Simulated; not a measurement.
Input

```
crystal:
  periodic: [false, false, false]
  atoms:
    - {symbol: Si, position_ang: [-0.830212, -0.071072, 0.006610]}
    - {symbol: N, position_ang: [1.229091, -0.145297, -0.528988]}
    - {symbol: F, position_ang: [-0.673687, -1.671875, 0.025348]}
    - {symbol: F, position_ang: [-2.393705, -0.010070, 0.461643]}
    - {symbol: H, position_ang: [-0.989563, 0.546010, -1.326358]}
    - {symbol: H, position_ang: [1.592100, 0.790165, -0.672472]}
    - {symbol: O, position_ang: [-0.191028, 0.771932, 1.277114]}
    - {symbol: H, position_ang: [1.383456, -0.692364, -1.368139]}
    - {symbol: H, position_ang: [1.747079, -0.568842, 0.233450]}
    - {symbol: H, position_ang: [-0.873532, 1.051211, 1.891792]}
basis:
  gaussian: {orbitals: def2-TZVPP}
hamiltonian: {xc: pbe0, dispersion: d4}
output: {orbitals: {seedname: orbitals}}
```

Launched as:

```sh
dft run in.yaml --threads 4 --pin off --events-out ev --progress --plain --max-ram 9574MiB
```

The product side of a reaction path; geometry: PBE0-D4/def2-TZVP.

These are results of an electronic-structure code, RKS PBE0-D4/def2-TZVPP, not measurements.

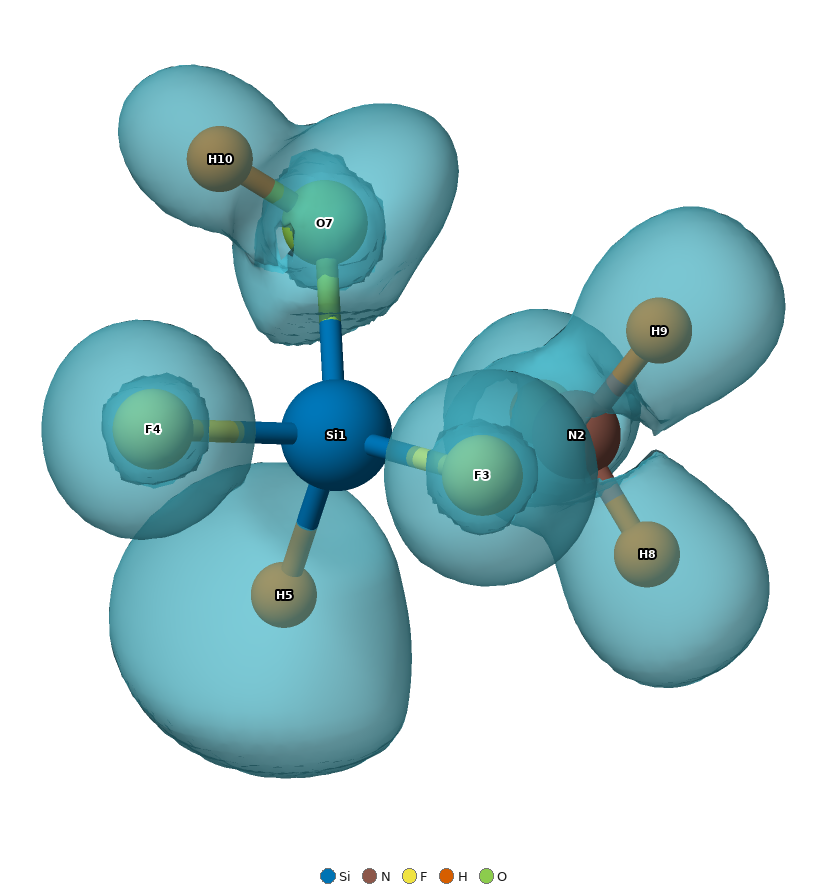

F2H2OSi···NH3. Isosurface of the electron localisation function at 0.75 (cyan), seen at a tilt. Only the valence region is drawn (cores and ρ < 0.01 e/Å³ removed).

Q: Describe the localisation domains.

A: At this value the surface marks out one region around a hydrogen nucleus, two regions wrapped around F (its lone pairs, merged into a ring or cap), one joined region spread over several atoms (H, N), in which their bonds and any lone pairs are merged and one joined region spread over several atoms (H, O), in which their bonds and any lone pairs are merged.

Values along some short contacts:
Si1···N2 (2.13 Å): the ELF peaks at about 0.95 in the valence shell of N, 0.7 Å from its nucleus, and is about 0.75 at the midpoint. Si–F (1.61 Å): the ELF peaks at about 0.85 in the valence shell of F, 0.6 Å from its nucleus, and is about 0.40 at the midpoint.

Time and hardware: a run of the PBE0-D4/def2-TZVPP calculation behind this (10 atoms in its input) needed 2.5 s (wall time) on 4 threads of Arm Neoverse V1. The host was shared, and the program was a development build.
